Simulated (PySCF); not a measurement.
## NMR shielding calculation of C5H8F4O

- system: C5H8F4O
- method: GIAO WP04/pcSseg-1 NMR shielding, non-relativistic, IEF-PCM methanol (PySCF 2.14.0)

The geometry comes from this level: GFN2-xTB. Figures and captions count atoms from 1; the log counts them from 0 in places.

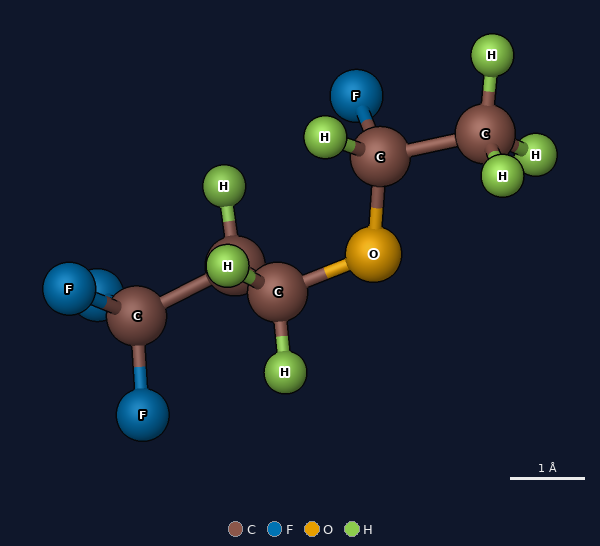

Fig. 1: The structure (ball-and-stick view, seen at a tilt). Bond lengths as drawn: C–C 1.51 to 1.54 Å, C–F 1.34 to 1.39 Å, C–H 1.08 to 1.11 Å and C–O 1.37 to 1.41 Å.

### Summary

- outcome: converged
- total energy: −682.972084 hartree
- HOMO: −9.72 eV
- LUMO: 0.28 eV
- dipole moment: 3.16 D
- isotropic shielding, C: 34.1 to 150.4 ppm
- isotropic shielding, F: 251.5 to 316.4 ppm
- isotropic shielding, O: 219.3 ppm
- isotropic shielding, H: 26.2 to 30.5 ppm
- hardware: 1 CPU thread, shared host
- wall time: 34 s
- peak memory: 1.1 GiB

### The input
```
{"job": {"xc": "WP04", "basis": "pcSseg-1", "solvent": "methanol", "kind": "nmr", "pop": true}, "charge": 0, "multiplicity": 1}
C     -3.067094     0.272420     0.112022
C     -1.590179     0.314390     0.452558
F     -1.296401    -0.757438     1.293070
O     -0.848566     0.223361    -0.700730
C      0.532904     0.490319    -0.591444
C      1.329403    -0.713613    -0.065116
C      2.812131    -0.416975    -0.085422
F      3.541578    -1.447886     0.361194
F      3.264771    -0.134599    -1.317315
F      3.132204     0.637737     0.682516
H     -3.328402     1.151089    -0.468333
H     -3.269134    -0.619317    -0.474350
H     -3.650617     0.246001     1.027405
H     -1.320668     1.207962     1.045766
H      0.701634     1.361028     0.057609
H      0.859439     0.731113    -1.606727
H      1.046237    -0.954508     0.960897
H      1.142003    -1.584764    -0.695257
```

The first line tells a small driver script what to run in PySCF; the rest is the geometry in Å.

Launched with:
```bash
OMP_NUM_THREADS=1 python <driver script> task.json out
```

### What the program printed
```
coarse grid: 15824 points
cycle   1  E = -682.4251942393  dE =  1.357e+00  |g| = 1.659e+00  |ddm| = 3.677e+00
cycle   2  E = -681.8140384120  dE =  6.112e-01  |g| = 2.591e+00  |ddm| = 2.164e+00
cycle   3  E = -682.8308652638  dE = -1.017e+00  |g| = 1.863e-01  |ddm| = 1.460e+00
cycle   4  E = -682.8372645467  dE = -6.399e-03  |g| = 8.008e-02  |ddm| = 1.692e-01
cycle   5  E = -682.8385195138  dE = -1.255e-03  |g| = 2.333e-02  |ddm| = 5.725e-02
cycle   6  E = -682.8386057476  dE = -8.623e-05  |g| = 6.697e-03  |ddm| = 1.677e-02
cycle   7  E = -682.8386133043  dE = -7.557e-06  |g| = 1.581e-03  |ddm| = 4.654e-03
final grid: 156640 points
cycle   8  E = -682.9720473421  dE = -9.919e-05  |g| = 1.416e-02  |ddm| = 3.605e-02
cycle   9  E = -682.9720066195  dE =  4.072e-05  |g| = 2.124e-02  |ddm| = 1.932e-02
cycle  10  E = -682.9720836383  dE = -7.702e-05  |g| = 1.595e-03  |ddm| = 1.142e-02
cycle  11  E = -682.9720841330  dE = -4.947e-07  |g| = 3.419e-04  |ddm| = 1.311e-03
cycle  12  E = -682.9720841503  dE = -1.729e-08  |g| = 1.732e-04  |ddm| = 2.802e-04
cycle  13  E = -682.9720841547  dE = -4.393e-09  |g| = 3.039e-05  |ddm| = 1.052e-04
cycle  14  E = -682.9720841549  dE = -1.455e-10  |g| = 7.946e-06  |ddm| = 2.195e-05
```

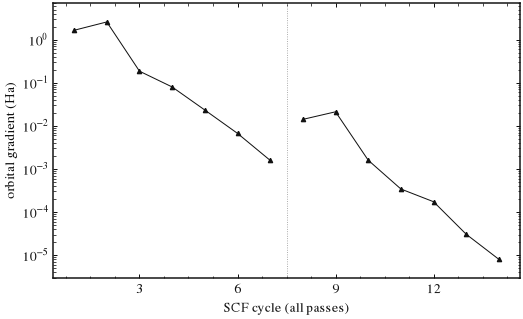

Fig. 2: Convergence of the self-consistent field: orbital gradient against the SCF cycle. The dotted line marks the change from a coarse to the final integration grid. The first 7 cycles use a coarse grid, the final grid takes over at cycle 8, and the field converges after 14 cycles in all.

```
converged SCF energy = -682.9720841549

GIAO shielding tensors (ppm)
atom      isotropic    diamagn.    paramagn.     s11        s22        s33       span
  0 C      150.386     248.453     -98.067    132.111    143.905    175.142     43.032
  1 C       52.149     242.645    -190.496     26.593     54.424     75.430     48.836
  2 F      316.387     483.337    -166.949    220.503    347.045    381.614    161.111
  3 O      219.268     404.083    -184.815    158.629    243.155    256.020     97.392
  4 C      102.906     248.522    -145.616     70.732     83.102    154.885     84.153
  5 C      133.364     253.206    -119.842    111.664    128.369    160.059     48.396
  6 C       34.051     248.575    -214.524     28.914     29.131     44.108     15.194
  7 F      251.480     471.740    -220.260    157.294    244.921    352.225    194.931
  8 F      260.286     475.470    -215.184    163.290    264.334    353.233    189.944
  9 F      258.732     477.724    -218.992    162.602    260.832    352.763    190.161
 10 H       30.490      28.418       2.073     26.749     28.603     36.118      9.369
 11 H       30.310      29.863       0.447     27.020     29.220     34.690      7.671
 12 H       30.378      26.989       3.389     26.743     28.245     36.147      9.404
 13 H       26.163      31.805      -5.642     24.783     25.259     28.447      3.664
 14 H       27.862      33.227      -5.365     23.119     29.128     31.339      8.220
 15 H       27.579      31.416      -3.837     22.247     28.780     31.710      9.463
 16 H       28.803      33.354      -4.551     23.849     29.496     33.065      9.217
 17 H       29.143      31.393      -2.250     25.541     29.765     32.124      6.583
```

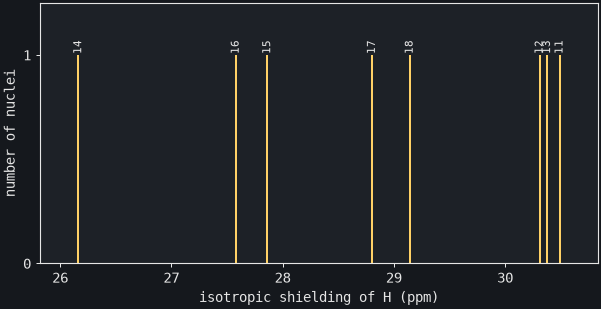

Fig. 3: Isotropic shieldings of the hydrogen nuclei in this fixed geometry, labelled by atom number; shielding grows to the right, so chemical shift grows to the left. The least shielded is H14 (26.2 ppm), the most shielded H11 (30.5 ppm).

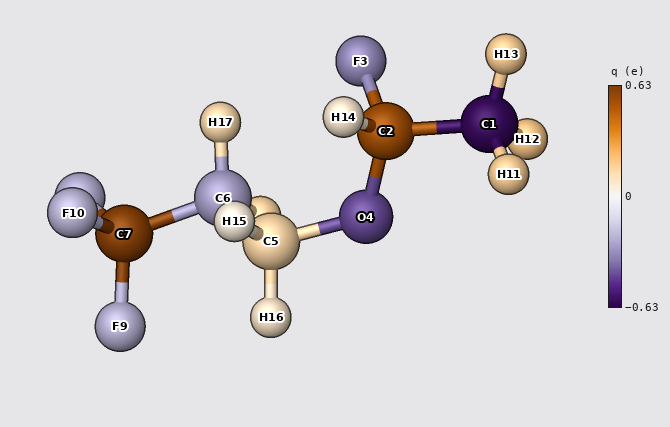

Fig. 4: ESP-fitted charges, as the colour of each atom (ball-and-stick view, seen at a tilt; atoms are numbered from 1 in the order of the input). By element: C −0.60 to +0.60, F −0.32 to −0.22, O −0.44 and H +0.05 to +0.19 e.

Hardware: one thread of Intel Xeon Platinum 8581C. The machine was shared with other jobs.
